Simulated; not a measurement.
Single-point calculation of SbPb

- system: SbPb (6 atoms in the cell)
- method: DFT PBEsol, scalar-relativistic, plane waves, PAW, no spin polarisation

The structure was built on a prototype by a generator; it need not be a known phase. Figures and captions count atoms from 1; the log counts them from 0 in places.

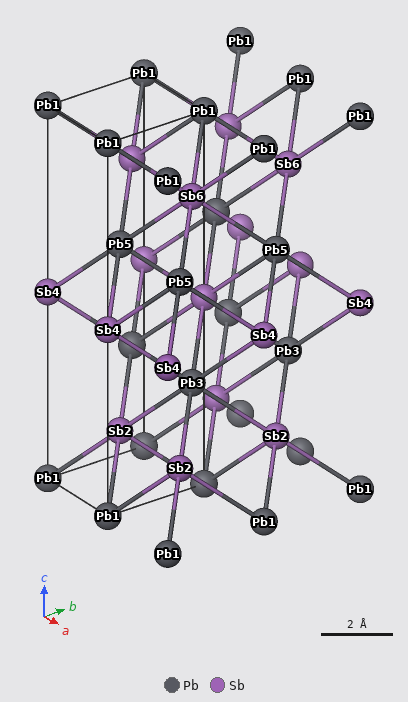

Fig. 1: The input geometry (ball-and-stick view of the cell of the calculation, repeated 2 × 2 × 1, seen slightly off an axis; atoms are numbered from 1 in the order of the input). Near neighbours in the crystal (not all of them lie inside the picture): Pb has 6 Sb at 3.16 Å; Sb has 6 Pb at 3.16 Å.

## Input file
```yaml
crystal:
  lattice:
    - [4.470673, 0.0, 0.0]
    - [-2.235337, 3.871717, 0.0]
    - [0.0, 0.0, 10.950868]
  atoms:
    - { symbol: Pb, position: [0.0, 0.0, 0.0] }
    - { symbol: Sb, position: [0.66666667, 0.33333333, 0.16666667] }
    - { symbol: Pb, position: [0.33333333, 0.66666667, 0.33333333] }
    - { symbol: Sb, position: [0.0, 0.0, 0.5] }
    - { symbol: Pb, position: [0.66666667, 0.33333333, 0.66666667] }
    - { symbol: Sb, position: [0.33333333, 0.66666667, 0.83333333] }
basis:
  ecutwfc: 420
kpoints:
  mp_grid: { grid: [6, 6, 2] }
hamiltonian:
  xc: pbesol
scf:
  occupations: { method: gaussian, width: 0.1 }
output:
  forces: true
  stress: true
  eigenvalues: true
```

Run as:
```bash
dft run input.yaml --threads 1 --pin off --max-ram 2560MiB --backend cpu --events-out ev --progress --plain --runs-dir out
```

## Output
```
Engine: dft, aarch64-unknown-linux-gnu
Pseudopotentials: kind: paw
Pseudopotential: Pb, paw, valence charge 14, recommended cutoff 420 eV (normal), Pb.paw
Pseudopotential: Sb, paw, valence charge 15, recommended cutoff 420 eV (normal), Sb.paw
Functional definition: PBEsol
  exchange = pbesol_x
  correlation = pbesol_c
Crystal: 6 atoms, lattice volume = 189.551 Å³
Basis set: ecut = 420 eV, 3715 PW (Γ), exchange–correlation on 60×60×150 points (8 copies of the dense FFT grid, shifted against one another)
Bands: 53, of which v1, the nominal top of the filled ones, is band 44 counted from 1 (43 counted from 0)
Symmetry: 36 space group operations
Space group: Fm-3m (ITA 225), of the structure as read, at distance tolerance 5.7e-5 Å
k-points: 14 of 72
Non-local potential: Pb, projectors of the file, l = 0: 2, l = 1: 2, l = 2: 2, l = 3: 2
Non-local potential: Sb, projectors of the file, l = 0: 2, l = 1: 2, l = 2: 2, l = 3: 2
PAW form: soft (Blöchl's): semilocal exchange-correlation on the pseudo side does not see the compensation charge
PAW frozen core: Pb, regenerated for the run's functional, and the local potential with it (the file was generated under x = pbe(κ = 0.804, μ = 0.2195149727645171), c = pbe(β = 0.06672455060314922))
PAW frozen core: Sb, regenerated for the run's functional, and the local potential with it (the file was generated under x = pbe(κ = 0.804, μ = 0.2195149727645171), c = pbe(β = 0.06672455060314922))
PAW one-centre angular grid: Pb, 590 points (default); XC on 64 Gauss nodes
PAW one-centre angular grid: Sb, 590 points (default); XC on 64 Gauss nodes
Initial density: superposition of atomic densities (neutral atoms: chi_scale 0, normalization atom), corrected by the library's trained network
Initial wavefunctions: pseudopotential atomic-orbital guess
Functional: x = pbesol(κ = 0.804, μ = 0.12345679012345678), c = pbesol(β = 0.046)
SCF iter   1: F=—  HF=-54488.601595 eV  |F-HF|=—  |Δ(HF+E_count)|=         —  Δρ=2.88e-3  dr2=2.04e-2  ethr=1.77e-3  ⟨swp⟩=8.5  Hψ=3192  notcnv=0  defer=2
preconditioner: auto → Kerker (q_TF=auto, 2.396 Å⁻¹)  [metal: Δε(μ)=0.053 eV  Ē_g=14.100 eV  σ=0.100 eV  W_gap=0.28  n_scr=50 (ndim 8)  ℏωp=20.4 eV  f_vac=0.001  D(μ)=4.97/eV (n_scr^D=36)]
SCF iter   2: F=—  HF=-54488.593185 eV  |F-HF|=—  |Δ(HF+E_count)|=   8.41e-3  Δρ=1.90e-3  dr2=8.95e-3  ethr=2.34e-5  ⟨swp⟩=2.1  Hψ=1310  notcnv=0  defer=4
SCF iter   3: F=—  HF=-54488.591162 eV  |F-HF|=—  |Δ(HF+E_count)|=   2.02e-3  Δρ=8.47e-4  dr2=7.43e-4  ethr=1.03e-5  ⟨swp⟩=2.0  Hψ=1306  notcnv=0  defer=4
SCF iter   4: F=—  HF=-54488.590789 eV  |F-HF|=—  |Δ(HF+E_count)|=   3.73e-4  Δρ=2.73e-4  dr2=1.73e-4  ethr=8.53e-7  ⟨swp⟩=2.0  Hψ=1302  notcnv=0  defer=4
SCF iter   5: F=—  HF=-54488.590783 eV  |F-HF|=—  |Δ(HF+E_count)|=   6.18e-6  Δρ=7.08e-5  dr2=1.61e-5  ethr=1.99e-7  ⟨swp⟩=2.7  Hψ=1338  notcnv=0  defer=4
SCF iter   6: F=—  HF=-54488.590801 eV  |F-HF|=—  |Δ(HF+E_count)|=   1.82e-5  Δρ=3.44e-5  dr2=2.35e-6  ethr=1.85e-8  ⟨swp⟩=2.0  Hψ=854  notcnv=0  defer=4
SCF iter   7: F=—  HF=-54488.590802 eV  |F-HF|=—  |Δ(HF+E_count)|=   2.18e-7  Δρ=1.24e-5  dr2=1.72e-7  ethr=2.71e-9  ⟨swp⟩=3.0  Hψ=1342  notcnv=0  defer=4
SCF iter   8: F=-54488.590802 eV  HF=-54488.590802 eV  |F-HF|=1.43e-8  |Δ(HF+E_count)|=   6.03e-8  Δρ=3.60e-6  dr2=1.33e-8  ethr=1.15e-10  ⟨swp⟩=10.3  Hψ=3282  notcnv=0
SCF 1 converged in 8 iterations: F = -54488.590802 eV  dr2 = 1.33e-8
  greatest PAW one-centre occupation: 0.996 electrons in one spin orbital (limit 2), on the Sb atom at site 5 (counted from 0), in its partial waves of l = 2
```

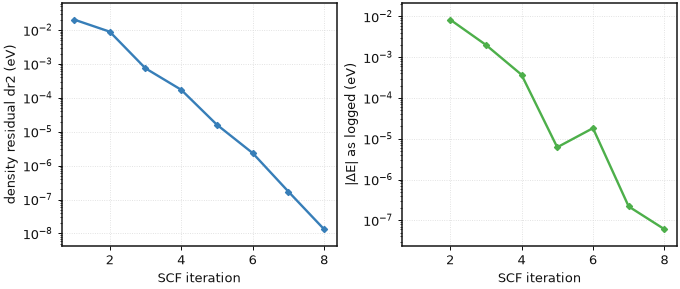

Fig. 2: Convergence of the self-consistent field: density residual dr2 and size of the energy change against the SCF iteration. The residual falls at every step.

```
SCF converged after 8 iterations
Free energy (F): -54488.590802 eV
Harris-Foulkes:  -54488.590802 eV  (|F-HF|=1.43e-8)
Internal energy: -54488.564552 eV  (E = F + TS)
E sigma→0 (E₀):  -54488.577677 eV
Entropy (-TS):   -0.026250 eV (-4.375 meV/atom)
Fermi energy:    9.293884 eV
--- Per-component energies (eV) ---
  E_band       = -680.093725
  E_kinetic    = 1489.103642
  E_local      = -8126.957050  (includes V_loc(G=0)·N_el)
  E_nonlocal   = 2147.871493
  E_hartree    = 3494.411397
  E_xc         = -1067.638648
  E_vxc        = -685.939279  (∫ρ·V_xc dr)
  E_paw        = -44268.720691  (= ΣΔE_a)
  E_vpaw       = -2493.006197  (= ΣTr[D̂ρ^β])
  E_aug_tail   = 0.000139  (compensation charges beyond the density's cutoff)
  E_ewald      = -8157.816753
  E_core_change = 1.181921  (= ΣΔE_core)
  E_smearing   = -0.026250  (= −TS)
  E_closure    = 0.000000  (closes the sum)
  Σ components = -54488.590802   (vs F -54488.590802, Δ=0.00e0)
--- Forces (eV/Å), atoms counted from 1 ---
  atom   1  Pb    -0.00000000    -0.00000000     0.00000000
  atom   2  Sb    -0.00000000     0.00000000     0.00000000
  atom   3  Pb    -0.00000000     0.00000000     0.00000000
  atom   4  Sb     0.00000000    -0.00000000     0.00000000
  atom   5  Pb     0.00000000     0.00000000    -0.00000000
  atom   6  Sb     0.00000000    -0.00000000     0.00000000
  max |Σ_I F_I| component: 2.14e-26 eV/Å
--- Stress (GPa, compression-positive) ---
       -1.272189       0.000000      -0.000000
        0.000000      -1.272189      -0.000000
        0.000000      -0.000000      -1.217289
  P = ⅓ Tr σ = -1.2539 GPa (-12.539 kbar)
--- Band table (eV; the first three rows and the last of 14) ---
  k-point 0: bands = ["-19.3390", "-19.3390", "-19.3380", "-19.3380", "-19.3380", "-19.3380", "-19.3281", "-19.3280", "-19.3280", "-19.3273", "-19.3273", "-19.3264", "-19.3264", "-19.3264", "-19.3264", "-7.3820", "-7.3820", "-7.3820", "-7.3820", "-7.3636", "-7.3636", "-7.3433", "-7.3433", "-7.3420", "-7.3411", "-7.3411", "-7.3275", "-7.3275", "-7.3275", "-7.3275", "-2.3369", "-1.1620", "-1.1620", "2.1395", "2.1395", "5.2010", "8.6453", "8.6455", "8.6455", "9.0257", "9.0257", "9.0257", "9.0257", "9.7479", "9.7479", "11.2502", "11.2502", "11.3017", "11.3017", "11.3017", "11.3017", "13.8403", "13.8403"]
  k-point 1: bands = ["-19.3387", "-19.3387", "-19.3387", "-19.3387", "-19.3378", "-19.3378", "-19.3278", "-19.3278", "-19.3275", "-19.3275", "-19.3275", "-19.3275", "-19.3270", "-19.3258", "-19.3258", "-7.3886", "-7.3886", "-7.3693", "-7.3693", "-7.3693", "-7.3693", "-7.3416", "-7.3416", "-7.3410", "-7.3385", "-7.3385", "-7.3385", "-7.3385", "-7.3218", "-7.3218", "-2.0399", "-2.0399", "0.0601", "0.4957", "4.0971", "4.0971", "8.7286", "8.7286", "8.7286", "8.7286", "9.1969", "9.1969", "9.3664", "9.3664", "10.1205", "10.4779", "10.5125", "10.5125", "12.6679", "12.6679", "12.7867", "12.7867", "12.7867"]
  k-point 2: bands = ["-19.3387", "-19.3387", "-19.3385", "-19.3384", "-19.3379", "-19.3377", "-19.3280", "-19.3278", "-19.3276", "-19.3275", "-19.3271", "-19.3263", "-19.3261", "-19.3260", "-19.3257", "-7.3995", "-7.3846", "-7.3838", "-7.3717", "-7.3696", "-7.3651", "-7.3437", "-7.3436", "-7.3385", "-7.3380", "-7.3380", "-7.3281", "-7.3266", "-7.3265", "-7.3219", "-2.0728", "-0.9212", "-0.9112", "2.0841", "2.2205", "4.2401", "6.9418", "7.8651", "7.9444", "8.2241", "8.4642", "8.5747", "9.3404", "9.5185", "9.7150", "10.9322", "11.2382", "12.0504", "12.5979", "13.0300", "13.0711", "13.3039", "13.3759"]
  k-point 13: bands = ["-19.3392", "-19.3392", "-19.3392", "-19.3373", "-19.3373", "-19.3373", "-19.3267", "-19.3267", "-19.3267", "-19.3264", "-19.3264", "-19.3264", "-19.3247", "-19.3247", "-19.3247", "-7.4101", "-7.4101", "-7.4101", "-7.3741", "-7.3741", "-7.3741", "-7.3346", "-7.3346", "-7.3346", "-7.3317", "-7.3317", "-7.3317", "-7.3132", "-7.3132", "-7.3132", "0.5495", "0.5495", "0.5495", "0.9777", "0.9777", "0.9777", "6.1387", "6.1387", "6.1387", "6.1889", "6.1889", "6.1889", "9.8923", "9.8923", "9.8923", "10.9929", "10.9929", "10.9929", "14.8423", "14.8423", "14.8423", "15.1399", "15.1399"]
```

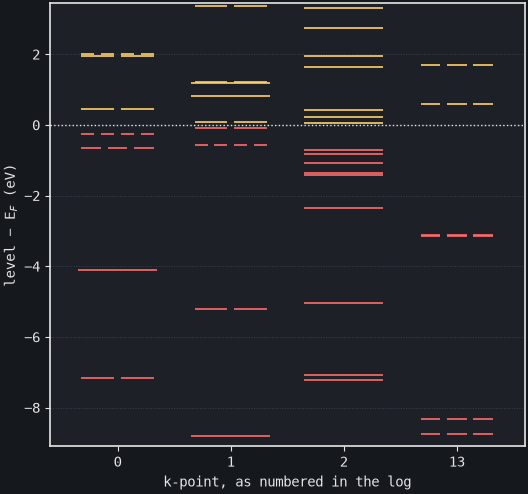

Fig. 3: Kohn–Sham levels near the Fermi level (dotted) at the few k-points that the log prints; levels within 0.02 eV of each other stand side by side. The system is metallic on the full mesh.

## Summary

- outcome: converged
- space group (tolerance 0.01 Å): Fm-3m (225)
- electrons treated: 87
- free energy: −54488.5908 eV
- Fermi energy: 9.294 eV
- gap on the k-point mesh: none (metallic)
- pressure: −1.25 GPa
- largest force (length of the vector): under 0.001 eV/Å
- hardware: 1 thread of Arm Neoverse V1, 24 GiB of memory available, shared host
- wall time: 8.5 s
- peak memory: 0.45 GiB

## Remarks

Spin–orbit coupling is left out, which matters for Pb.
